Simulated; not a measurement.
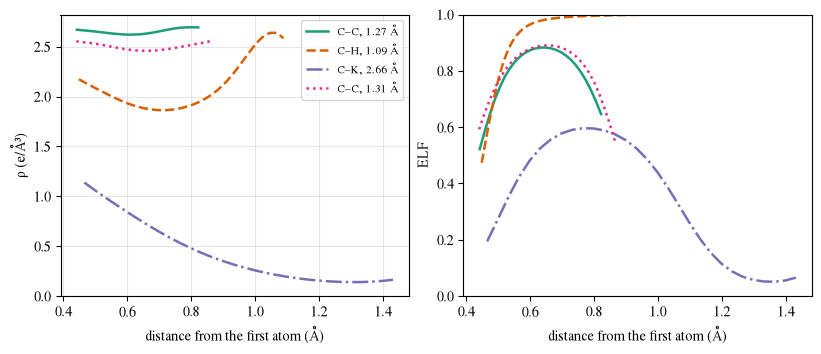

Figure. C₄HK. Electron density and electron localisation function along straight lines between neighbouring atoms. The curves leave out the atomic cores.

Geometry: B3LYP-D3(BJ)/def2-SVP.

All numbers below come from isolated molecule in a Gaussian basis; Kohn-Sham density functional theory, functional PBE0.

```yaml
atoms:
  - { symbol: C, position_ang: [-0.1892, 0.9519, -0.1320] }
  - { symbol: C, position_ang: [-0.7264, -0.0250, 0.5503] }
  - { symbol: C, position_ang: [1.6502, -1.0277, -0.3282] }
  - { symbol: C, position_ang: [0.8382, -0.0588, -0.2798] }
  - { symbol: K, position_ang: [0.1274, -2.6431, 1.1422] }
  - { symbol: H, position_ang: [-0.2923, 1.9754, -0.4887] }
```

**What can be read from the curves?**

C–C (1.27 Å): ρ is about 2.6 e/Å³ halfway; the ELF peaks at about 0.90 between the atoms; a multiple bond.
C–H (1.09 Å): ρ is about 2 e/Å³ halfway; the ELF climbs to about 1 towards the hydrogen, as it does in any bond to H (an ordinary covalent bond to hydrogen).
C–K (2.66 Å): ρ at the midpoint is about 0.14 e/Å³; the ELF peaks at about 0.60 in the valence shell of C, 0.8 Å from its nucleus, and drops to about 0.05 between the two atoms.
C–C (1.31 Å): ρ at the midpoint is about 2.5 e/Å³; the ELF peaks at about 0.90 between the atoms: a multiple bond.

The run behind this (6 atoms in its input) took 4.8 s (wall time) on 2 threads of Arm Neoverse V2. Command: `dft run input.yaml --threads 2 --pin off --max-ram 4350MiB --events-out events.jsonl --progress --plain --runs-dir runs`. The host was shared, and the program was a development build.
